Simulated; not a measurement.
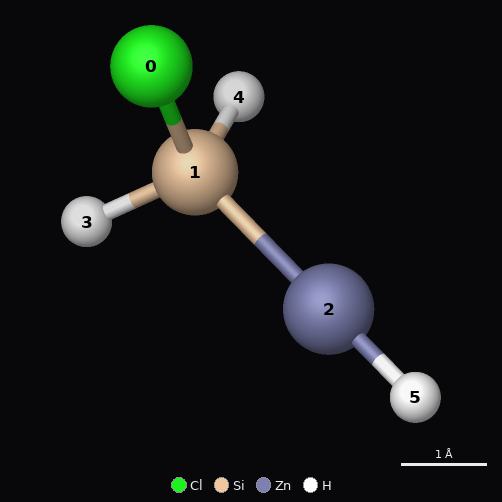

The picture shows the input geometry. Atoms are numbered from 0, in the order of the input.

Input file:

```yaml
crystal:
  periodic: [false, false, false]
  atoms:
    - {symbol: Cl, position_ang: [-2.274578, -0.426938, 0.088049]}
    - {symbol: Si, position_ang: [-0.362294, -0.073430, -0.656511]}
    - {symbol: Zn, position_ang: [1.123529, 0.186170, 1.191239]}
    - {symbol: H, position_ang: [-0.042529, -1.223810, -1.546222]}
    - {symbol: H, position_ang: [-0.471775, 1.124502, -1.534036]}
    - {symbol: H, position_ang: [2.069746, 0.349506, 2.411281]}
basis:
  gaussian: {orbitals: def2-SVP}
hamiltonian: {xc: {name: revPBE}}
md: {timestep: 0.5 fs, n_steps: 20, ensemble: nvt_langevin, temperature: 1500, initial_velocities: maxwell_boltzmann, friction: 0.01, seed: 128}
```

Command:

```sh
dft run in.yaml --threads 2 --pin off --events-out ev --progress --plain --max-ram 4352MiB
```

Result (its end):

```
mean field -68848.71116559 eV, -2530.1434680030 hartree, gradient 8.3e-6 eV, S^2 0.000000; 0 other end points of the search recorded, 0 dependent functions left out
the calculation of the forces begins
reference -68848.71121982 eV, -2530.1434699958 hartree; 32, 32 occupied and 50, 50 virtual orbitals, 923 factors
md step    19: t =     9.50 fs  T =  1150.3 K  F+E_penalty+E_count = -68848.71116559 eV  E_kin = 0.892119 eV  (27 SCF iters)
these checks for a lower state are left out or cut short: starts, cluster_reference, orbital_swaps, neighbouring_geometries, increment
923 factors; their error is unknown
mean field -68848.70877100 eV, -2530.1433800032 hartree, gradient 2.6e-5 eV, S^2 0.000000; 0 other end points of the search recorded, 0 dependent functions left out
the calculation of the forces begins
reference -68848.70882513 eV, -2530.1433819927 hartree; 32, 32 occupied and 50, 50 virtual orbitals, 923 factors
923 factors; their error is unknown
mean field -68848.70877100 eV, -2530.1433800032 hartree, gradient 2.5e-5 eV, S^2 0.000000; 1 other end points of the search recorded, 0 dependent functions left out
the calculation of the forces begins
reference -68848.70882513 eV, -2530.1433819927 hartree; 32, 32 occupied and 50, 50 virtual orbitals, 923 factors
md step    20: t =    10.00 fs  T =  1225.2 K  F+E_penalty+E_count = -68848.70877100 eV  E_kin = 0.950237 eV  (25 SCF iters)
Total energy: -68848.70882513 eV, -2530.1433819927 hartree
Atom 0 at    -2.313908    -0.512540     0.092416 Å, force     0.121793     0.237652     0.121535 eV/Å
Atom 1 at    -0.363920     0.031925    -0.599057 Å, force    -1.014057    -0.843153    -0.003540 eV/Å
Atom 2 at     1.129267     0.174972     1.166219 Å, force     1.072467     0.324583     0.890840 eV/Å
Atom 3 at    -0.153678    -1.076585    -1.572259 Å, force     0.421909    -0.195129    -0.260727 eV/Å
Atom 4 at    -0.507241     1.242502    -1.420268 Å, force    -0.036672     0.678263    -0.325105 eV/Å
Atom 5 at     2.293179     0.437476     2.294107 Å, force    -0.565440    -0.202217    -0.423003 eV/Å
Dipole moment:     0.365238     0.074902    -0.008243 e Å
```

The calculation finished and met its thresholds.

Time and hardware: the calculation behind this (6 atoms in its input) took 20 s of wall time on 2 threads of AMD EPYC 7B13. The host was shared, and the program was a development build.
